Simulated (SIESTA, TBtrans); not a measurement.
# Transport through 5 atomic layers of GaSb(001), Sb-terminated, between W(100) leads (relaxed at zero bias, lead layers held), part 2 of 3

A study of how the conductance of 5 atomic layers of GaSb(001), Sb-terminated, between W(100) leads (relaxed at zero bias, lead layers held) changes with the level of theory. The current runs along the third cell vector; the first and last atoms are layers of the leads.

SIESTA 5.4.2 and TBtrans 5.4.2; PBE, numerical atomic orbitals (DZP), PseudoDojo norm-conserving files converted to PSML; other levels are named step by step (the session's first sound run).

So far. Step 2 (Relaxation with the leads held): The path lists 12 of the run's 13 geometries; the energy of the last one is missing from the table. From the first geometry to the last the energy changes by -1.07 eV.

**3. The electrode**

This step: PBE, numerical atomic orbitals (DZP), PseudoDojo norm-conserving files converted to PSML; periodic bulk run (SIESTA 5.4.2).

System of this step: principal layer of the lead. The cell holds 8 atoms: 8 W. Cell: a = 4.497 Å, b = 4.497 Å, c = 6.360 Å, α = 90.0°, β = 90.0°, γ = 90.0°. The structure's axis is c.

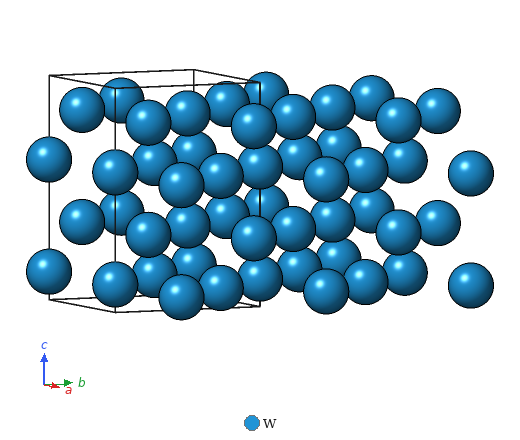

The cell of this step (tungsten blue). 2×2×1 cells are drawn. Some periodic images of atoms are drawn too.

The half-infinite leads enter through self-energies, which come from the Hamiltonian of one bulk principal layer. This run also gives the lead's Fermi level, to which the junction is matched.

Contents of ELEC.fdf:

```
SystemLabel ELEC
NumberOfAtoms 8
NumberOfSpecies 3
%block ChemicalSpeciesLabel
  1 74 W
  2 51 Sb
  3 31 Ga
%endblock ChemicalSpeciesLabel
LatticeConstant 1.0 Ang
%block LatticeVectors
  4.497199 0.000000 0.000000
  0.000000 4.497199 0.000000
  0.000000 0.000000 6.360000
%endblock LatticeVectors
AtomicCoordinatesFormat Ang
%block AtomicCoordinatesAndAtomicSpecies
  0.000000 0.000000 0.795000 1
  2.248600 2.248600 0.795000 1
  2.248600 0.000000 2.385000 1
  0.000000 2.248600 2.385000 1
  0.000000 0.000000 3.975000 1
  2.248600 2.248600 3.975000 1
  2.248600 0.000000 5.565000 1
  0.000000 2.248600 5.565000 1
%endblock AtomicCoordinatesAndAtomicSpecies
XC.Functional GGA
XC.Authors PBE
PAO.BasisSize DZP
PAO.EnergyShift 0.01 Ry
PAO.SplitNorm 0.15
Mesh.Cutoff 300 Ry
ElectronicTemperature 300 K
Spin non-polarized
MaxSCFIterations 200
SCF.MustConverge true
SCF.DM.Tolerance 0.0001
SCF.H.Tolerance 0.001 eV
SCF.Mixer.Method Pulay
SCF.Mixer.Weight 0.05
SCF.Mixer.History 10
WriteMullikenPop 1
%block kgrid.MonkhorstPack
  6 0 0 0.0
  0 6 0 0.0
  0 0 16 0.0
%endblock kgrid.MonkhorstPack
Diag.ParallelOverK true
TS.HS.Save true
TS.DE.Save true
```

Command:

```
$ OMP_NUM_THREADS=1 mpirun -n 4 siesta ELEC.fdf > periodic.lead.out
```

Output:

```text
[set-up: chosen lines alone; mixer, timer, moment and ruler lines and repeats of a warning are left out throughout]
                           *  WELCOME TO SIESTA  *
reinit: Reading from file ELEC.fdf
reinit: System Label: ELEC
Semicore shell(s) with  8 electrons included in the valence for W
Semicore shell(s) with 10 electrons included in the valence for Sb
Semicore shell(s) with 10 electrons included in the valence for Ga
%block PAO.Basis                 # Define Basis set
# WARNING: This information might be incomplete!
W                     5                    # Species label, number of l-shells
 n=5   0   1                         # n, l, Nzeta
   2.777
   1.000
 n=6   0   2                         # n, l, Nzeta
   6.681      4.937
   1.000      1.000
 n=5   1   1                         # n, l, Nzeta
   3.293
   1.000
 n=6   1   1                         # n, l, Nzeta
   6.681
   1.000
 n=5   2   2                         # n, l, Nzeta
   5.647      3.913
   1.000      1.000
Sb                    4                    # Species label, number of l-shells
 n=5   0   2                         # n, l, Nzeta
   5.307      3.824
   1.000      1.000
 n=5   1   2                         # n, l, Nzeta
   6.817      4.987
   1.000      1.000
 n=4   2   1                         # n, l, Nzeta
   3.101
   1.000
 n=5   2   1                         # n, l, Nzeta
   6.817
   1.000
Ga                    4                    # Species label, number of l-shells
 n=4   0   2                         # n, l, Nzeta
   5.761      4.135
   1.000      1.000
 n=4   1   2                         # n, l, Nzeta
   7.969      5.866
   1.000      1.000
 n=3   2   1                         # n, l, Nzeta
   3.094
   1.000
 n=4   2   1                         # n, l, Nzeta
   7.969
   1.000
%endblock PAO.Basis
siesta: System type = bulk
initatomlists: Number of atoms, orbitals, and projectors:      8   152   256
redata: Spin configuration                          = none
redata: Mesh Cutoff                                 =   300.0000 Ry
redata: Max. number of SCF Iter                     =      200
Total number of electrons:   112.000000
siesta: k-grid: Number of k-points = 312
Attempting to read DM from file... Failed...
InitMesh: MESH = 48 x 48 x 72 = 165888
InitMesh: Mesh cutoff (required, used) =   300.000   314.848 Ry
[...]
iscf     Eharris(eV)        E_KS(eV)     FreeEng(eV)     dDmax    Ef(eV) dHmax(eV)
   scf:    1   -16476.007935   -16500.896190   -16500.900417  1.044238 -1.955937  5.315237
   scf:    2   -16502.315312   -16501.611034   -16501.615949  0.023557 -2.026431  4.903682
   scf:    3   -16508.234700   -16505.693063   -16505.698401  0.251295 -2.965513  0.025599
   scf:    4   -16505.693938   -16505.694057   -16505.699251  0.006399 -2.942671  0.096520
   scf:    5   -16505.695919   -16505.695063   -16505.700224  0.009257 -2.963990  0.009950
   scf:    6   -16505.695061   -16505.695062   -16505.700224  0.000090 -2.963917  0.010441
   scf:    7   -16505.695079   -16505.695072   -16505.700236  0.000881 -2.967606  0.000272
mix: Pulay -- inversion failed, > SVD [rank/size] 3 / 6
   scf:    8   -16505.695073   -16505.695072   -16505.700236  0.000011 -2.967560  0.000140
SCF Convergence by DM+H criterion
max |DM_out - DM_in|         :     0.0000114382
max |H_out - H_in|      (eV) :     0.0001398837
SCF cycle converged after 8 iterations
[...]
siesta: E_KS(eV) =           -16505.6951
[...]
Max    0.000010    constrained
[...]
siesta: Final energy (eV):
siesta:  Band Struct. =   -3528.799061
siesta:       Kinetic =    4407.123556
siesta:       Hartree =    1755.993813
siesta:         Edftu =       0.000000
siesta:       Eso     =       0.000000
siesta:    Ext. field =       0.000000
siesta:         Exch. =   -3359.629701
siesta:         Corr. =    -244.122887
siesta:     Bulk bias =       0.000000
siesta:   Exch.-corr. =   -3603.752588
siesta:  Ion-electron =   -8968.692185
siesta:       Ion-ion =  -10096.367669
siesta:       Ekinion =       0.000000
siesta: D3 dispersion =       0.000000
siesta:         Total =  -16505.695072
siesta:         Fermi =      -2.967560
[...]
WARNING: BASIS_ENTHALPY and BASIS_HARRIS_ENTHALPY files are deprecated. They will be removed in future releases.
[...]
Mulliken Atomic Populations:
Atom #   charge [q] valence [e]  Species
     1     0.000002   13.999998  W
     2    -0.000002   14.000002  W
     3     0.000000   14.000000  W
     4     0.000000   14.000000  W
     5     0.000002   13.999998  W
     6    -0.000002   14.000002  W
     7     0.000000   14.000000  W
     8     0.000000   14.000000  W
--------------------
 Total     0.000000
[...]
Job completed
Job completed
```

The job ended after 23 s (4 MPI ranks of Intel Xeon Platinum 8375C at 2.90GHz (Ice Lake), shared host; peak memory 0.92 GiB).

Numbers from this step:

```yaml
free_energy: -16505.7002 eV
fermi_energy: -2.968 eV
orbitals: 152
largest_coupling_past_the_next_principal_layer: 0 eV
```

SIESTA lists orbital radii in bohr. The longest on the lead's atoms, 6.68 bohr, is 3.54 Å, so two such orbitals overlap up to 7.07 Å; the nearest atoms of layers two apart are 8.26 Å apart. The projectors of the pseudopotentials let the Hamiltonian reach a little farther than the overlap.

A principal layer may touch only the next one. The stored Hamiltonian has no element past the next layer.

**4. Self-consistent junction, 0 V, case PBE, DZP, periodic**

This step: PBE, numerical atomic orbitals (DZP), PseudoDojo norm-conserving files converted to PSML; periodic run of the junction (SIESTA 5.4.2).

System of this step: 5 atomic layers of GaSb(001), Sb-terminated, between W(100) leads as built, then relaxed. The cell holds 31 atoms: 26 W, 3 Sb and 2 Ga. Cell: a = 4.497 Å, b = 4.497 Å, c = 29.413 Å, α = 90.0°, β = 90.0°, γ = 90.0°. Regions: left electrode layer, 8 atoms (8 W); scattering region, 15 atoms (10 W, 3 Sb and 2 Ga); right electrode layer, 8 atoms (8 W). The structure's axis is c.

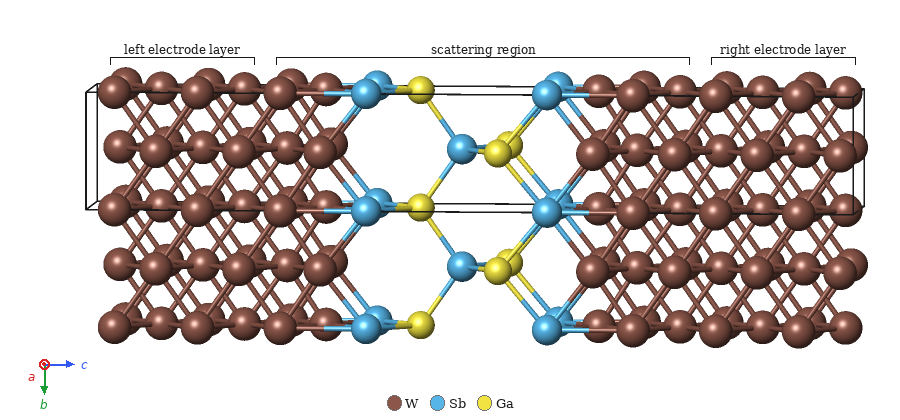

The cell of this step (tungsten brown, antimony blue, gallium yellow). 1×2×1 cells are drawn. Some periodic images of atoms are drawn too.

The junction runs as a periodic cell, and its Hamiltonian is saved for the transmission.

Contents of DEV.fdf:

```
SystemLabel DEV
NumberOfAtoms 31
NumberOfSpecies 3
%block ChemicalSpeciesLabel
  1 74 W
  2 51 Sb
  3 31 Ga
%endblock ChemicalSpeciesLabel
LatticeConstant 1.0 Ang
%block LatticeVectors
  4.497199 0.000000 0.000000
  0.000000 4.497199 0.000000
  0.000000 0.000000 29.412821
%endblock LatticeVectors
AtomicCoordinatesFormat Ang
%block AtomicCoordinatesAndAtomicSpecies
  0.000000 0.000000 0.795000 1
  2.248600 2.248600 0.795000 1
  2.248600 0.000000 2.385000 1
  0.000000 2.248600 2.385000 1
  0.000000 0.000000 3.975000 1
  2.248600 2.248600 3.975000 1
  2.248600 0.000000 5.565000 1
  0.000000 2.248600 5.565000 1
  -0.000001 0.000001 7.151607 1
  2.248599 2.248600 7.205353 1
  2.248594 -0.000000 8.695824 1
  0.000000 2.248600 8.676970 1
  -0.000005 0.000001 10.444593 2
  2.248598 0.000001 12.323038 3
  2.248600 2.248600 13.910658 2
  0.000000 2.248601 15.497263 3
  0.000001 0.000001 17.379504 2
  2.248600 0.000001 19.152445 1
  -0.000000 2.248600 19.136799 1
  -0.000000 -0.000003 20.678409 1
  2.248598 2.248598 20.624830 1
  2.248597 -0.000017 22.270491 1
  -0.000003 2.248594 22.275528 1
  0.000000 0.000000 23.847821 1
  2.248600 2.248600 23.847821 1
  2.248600 0.000000 25.437821 1
  0.000000 2.248600 25.437821 1
  0.000000 0.000000 27.027821 1
  2.248600 2.248600 27.027821 1
  2.248600 0.000000 28.617821 1
  0.000000 2.248600 28.617821 1
%endblock AtomicCoordinatesAndAtomicSpecies
XC.Functional GGA
XC.Authors PBE
PAO.BasisSize DZP
PAO.EnergyShift 0.01 Ry
PAO.SplitNorm 0.15
Mesh.Cutoff 300 Ry
ElectronicTemperature 300 K
Spin non-polarized
MaxSCFIterations 200
SCF.MustConverge true
SCF.DM.Tolerance 0.0001
SCF.H.Tolerance 0.001 eV
SCF.Mixer.Method Pulay
SCF.Mixer.Weight 0.05
SCF.Mixer.History 10
WriteMullikenPop 1
%block kgrid.MonkhorstPack
  6 0 0 0.0
  0 6 0 0.0
  0 0 2 0.0
%endblock kgrid.MonkhorstPack
%block TS.Elecs
  Left
  Right
%endblock TS.Elecs
%block TS.Elec.Left
  HS ELEC.TSHS
  DM-init bulk
  chemical-potential Left
  semi-inf-direction -A3
  electrode-position 1
  bulk true
  Eta 0.0001 eV
  Out-of-core true
  tbt.Out-of-core false
%endblock TS.Elec.Left
%block TS.Elec.Right
  HS ELEC.TSHS
  DM-init bulk
  chemical-potential Right
  semi-inf-direction +A3
  electrode-position end -1
  bulk true
  Eta 0.0001 eV
  Out-of-core true
  tbt.Out-of-core false
%endblock TS.Elec.Right
%block TS.ChemPots
  Left
  Right
%endblock TS.ChemPots
%block TS.ChemPot.Left
  mu V/2
  contour.eq
    begin
      C-Left
      T-Left
    end
%endblock TS.ChemPot.Left
%block TS.Contour.C-Left
  part circle
  from -100.0 eV + V/2 to -10 kT + V/2
  points 40
  method g-legendre
%endblock TS.Contour.C-Left
%block TS.Contour.T-Left
  part tail
  from prev to inf
  points 10
  method g-fermi
%endblock TS.Contour.T-Left
%block TS.ChemPot.Right
  mu -V/2
  contour.eq
    begin
      C-Right
      T-Right
    end
%endblock TS.ChemPot.Right
%block TS.Contour.C-Right
  part circle
  from -100.0 eV - V/2 to -10 kT - V/2
  points 40
  method g-legendre
%endblock TS.Contour.C-Right
%block TS.Contour.T-Right
  part tail
  from prev to inf
  points 10
  method g-fermi
%endblock TS.Contour.T-Right
TS.Elecs.Neglect.Principal true
TS.Contours.Eq.Pole 2.5 eV
%block TS.Contours.nEq
  neq
%endblock TS.Contours.nEq
%block TS.Contour.nEq.neq
  part line
  from -|V|/2 - 5 kT to |V|/2 + 5 kT
  delta 0.02 eV
  method mid-rule
%endblock TS.Contour.nEq.neq
Diag.ParallelOverK true
SaveElectrostaticPotential true
DM.UseSaveDM true
SolutionMethod diagon
TS.HS.Save true
```

Command:

```
$ OMP_NUM_THREADS=1 mpirun -n 4 siesta DEV.fdf > periodic.scf0.out
```

Output:

```text
[set-up: chosen lines alone; mixer, timer, moment and ruler lines and repeats of a warning are left out throughout]
                           *  WELCOME TO SIESTA  *
reinit: Reading from file DEV.fdf
reinit: System Label: DEV
Semicore shell(s) with  8 electrons included in the valence for W
Semicore shell(s) with 10 electrons included in the valence for Sb
Semicore shell(s) with 10 electrons included in the valence for Ga
# WARNING: This information might be incomplete!
siesta: System type = bulk
initatomlists: Number of atoms, orbitals, and projectors:     31   584   922
redata: Spin configuration                          = none
redata: Mesh Cutoff                                 =   300.0000 Ry
redata: Max. number of SCF Iter                     =      200
Total number of electrons:   435.000000
siesta: k-grid: Number of k-points = 46
Attempting to read DM from file... Failed...
InitMesh: MESH = 48 x 48 x 320 = 737280
InitMesh: Mesh cutoff (required, used) =   300.000   314.848 Ry
[...]
iscf     Eharris(eV)        E_KS(eV)     FreeEng(eV)     dDmax    Ef(eV) dHmax(eV)
   scf:    1   -64927.516084   -65136.901599   -65136.926809  1.346907 -2.331383 43.667623
   scf:    2   -61219.726000   -64035.703797   -64035.754298  0.524896 -2.612187184.142681
   scf:    3   -64952.142985   -65194.326188   -65194.358789  0.542572 -2.515604 25.030691
   scf:    4   -65213.614153   -65205.712078   -65205.744734  0.049168 -2.571254 13.587314
   scf:    5   -65211.408897   -65209.528486   -65209.564973  0.052143 -2.640145  8.758046
   scf:    6   -65213.170949   -65212.494320   -65212.537848  0.060673 -2.731108  5.759835
   scf:    7   -65223.777509   -65219.398845   -65219.442767  0.239452 -3.187685  3.303920
   scf:    8   -65215.847114   -65218.940112   -65218.984064  0.049205 -3.204164  6.092682
   scf:    9   -65220.226060   -65220.108681   -65220.153790  0.013369 -3.235281  0.962313
   scf:   10   -65220.003310   -65220.087788   -65220.132697  0.005948 -3.243069  1.466481
   scf:   11   -65219.615807   -65219.898437   -65219.943369  0.008391 -3.251207  3.079086
   scf:   12   -65218.849919   -65219.909136   -65219.955139  0.013025 -3.266709  2.992237
   scf:   13   -65219.254658   -65220.008710   -65220.053831  0.011150 -3.256241  2.417932
   scf:   14   -65220.205685   -65220.177900   -65220.223506  0.004937 -3.261142  0.200961
   scf:   15   -65220.179558   -65220.179478   -65220.225140  0.000784 -3.261936  0.137949
   scf:   16   -65220.181684   -65220.180707   -65220.226420  0.002809 -3.262903  0.043841
   scf:   17   -65220.180981   -65220.180855   -65220.226585  0.000806 -3.263098  0.022498
   scf:   18   -65220.181018   -65220.180954   -65220.226692  0.000620 -3.262830  0.022889
   scf:   19   -65220.180971   -65220.180963   -65220.226701  0.000098 -3.262854  0.016205
   scf:   20   -65220.181016   -65220.180994   -65220.226734  0.000545 -3.263123  0.006446
   scf:   21   -65220.180996   -65220.180996   -65220.226738  0.000171 -3.263328  0.005099
   scf:   22   -65220.181000   -65220.180999   -65220.226741  0.000106 -3.263517  0.003446
   scf:   23   -65220.181000   -65220.181000   -65220.226742  0.000119 -3.263772  0.001179
   scf:   24   -65220.181001   -65220.181000   -65220.226742  0.000025 -3.263824  0.000734
SCF Convergence by DM+H criterion
max |DM_out - DM_in|         :     0.0000249733
max |H_out - H_in|      (eV) :     0.0007338308
SCF cycle converged after 24 iterations
[...]
siesta: E_KS(eV) =           -65220.1810
[...]
Max    0.365329    constrained
[...]
siesta: Final energy (eV):
siesta:  Band Struct. =  -13022.680747
siesta:       Kinetic =   22071.321403
siesta:       Hartree =   46690.376207
siesta:         Edftu =       0.000000
siesta:       Eso     =       0.000000
siesta:    Ext. field =       0.000000
siesta:         Exch. =  -13743.920792
siesta:         Corr. =    -957.103051
siesta:     Bulk bias =       0.000000
siesta:   Exch.-corr. =  -14701.023843
siesta:  Ion-electron = -118559.113963
siesta:       Ion-ion =    -721.740804
siesta:       Ekinion =       0.000000
siesta: D3 dispersion =       0.000000
siesta:         Total =  -65220.181000
siesta:         Fermi =      -3.263824
siesta: Atomic forces (eV/Ang):
siesta:      1    0.000009    0.000010   -0.003100
siesta:      2   -0.000005   -0.000006    0.040428
siesta:      3   -0.000008    0.000009    0.057966
siesta:      4    0.000008   -0.000007   -0.064861
siesta:      5    0.000008    0.000006    0.173010
siesta:      6   -0.000007   -0.000009    0.301203
siesta:      7   -0.000012    0.000010    0.093289
siesta:      8    0.000000    0.000001   -0.088608
siesta:      9   -0.000010   -0.000007   -0.211860
siesta:     10    0.000008   -0.000001   -0.028285
siesta:     11    0.000007    0.000004   -0.213460
siesta:     12    0.000002   -0.000036    0.094849
siesta:     13    0.000001   -0.000003    0.253872
siesta:     14   -0.000005   -0.000003   -0.209172
siesta:     15   -0.000004    0.000003   -0.005181
siesta:     16    0.000003    0.000000    0.220599
siesta:     17   -0.000003   -0.000006   -0.211642
siesta:     18   -0.000002   -0.000005   -0.077891
siesta:     19   -0.000007   -0.000014    0.203769
siesta:     20   -0.000022   -0.000001    0.232957
siesta:     21    0.000005   -0.000071    0.044286
siesta:     22    0.000039    0.000588   -0.098496
siesta:     23    0.000028   -0.000012   -0.365329
siesta:     24   -0.000010   -0.000036   -0.047328
siesta:     25   -0.000027   -0.000108   -0.184363
siesta:     26   -0.000008    0.000010    0.131610
siesta:     27    0.000008   -0.000008    0.019036
siesta:     28    0.000008    0.000005   -0.003363
siesta:     29   -0.000007   -0.000009   -0.045037
siesta:     30   -0.000007    0.000007    0.046765
siesta:     31    0.000007   -0.000008   -0.047351
siesta: ----------------------------------------
siesta:    Tot   -0.000005    0.000303    0.008311
[...]
WARNING: BASIS_ENTHALPY and BASIS_HARRIS_ENTHALPY files are deprecated. They will be removed in future releases.
[...]
Mulliken Atomic Populations:
Atom #   charge [q] valence [e]  Species
     1    -0.002764   14.002764  W
     2    -0.005021   14.005021  W
     3     0.001691   13.998309  W
     4     0.003115   13.996885  W
     5    -0.009310   14.009310  W
     6    -0.015789   14.015789  W
     7     0.008154   13.991846  W
     8     0.012874   13.987126  W
     9    -0.051761   14.051761  W
    10    -0.147057   14.147057  W
    11     0.207299   13.792701  W
    12     0.257733   13.742267  W
    13    -0.151970   15.151970  Sb
    14    -0.405058   13.405058  Ga
    15     0.589129   14.410871  Sb
    16    -0.404939   13.404939  Ga
    17    -0.147357   15.147357  Sb
    18     0.254637   13.745363  W
    19     0.204372   13.795628  W
    20    -0.048694   14.048694  W
    21    -0.144597   14.144597  W
    22     0.012043   13.987957  W
    23     0.007793   13.992207  W
    24    -0.012381   14.012381  W
    25    -0.019135   14.019135  W
    26     0.005086   13.994914  W
    27     0.003859   13.996141  W
    28    -0.003412   14.003412  W
    29    -0.005675   14.005675  W
    30     0.003535   13.996465  W
    31     0.003601   13.996399  W
--------------------
 Total     0.000000
[...]
Job completed
Job completed
```

It took 3.5 min on 4 MPI ranks; peak memory 1.6 GiB.

Numbers from this step:

* free energy: -65220.2267 eV
* Fermi energy: -3.264 eV
* orbitals: 584
* lead step: 0.05444 eV

This run is periodic; the leads' self-energies come in only at the next step. Counted from each run's Fermi level, the end layer's on-site energies lie 0.054 eV from those of the bulk electrode, a step that scatters a little. The largest force on an atom between the electrode layers is 0.37 eV/Å.

[end of part 2 of 3]

[Logs are printed without paths, hosts, clocks, repeated set-up lines and the standing remarks that a program may print on its own settings, such as how far it seeks lower states.]

[Hosts, paths, dates, database ids (printed as entryN), source tags and the programs' standing remarks are cut or masked in the printed files.]

[The hand estimate by Mott's formula is printed only where it lies within 25 % of the full integral.]
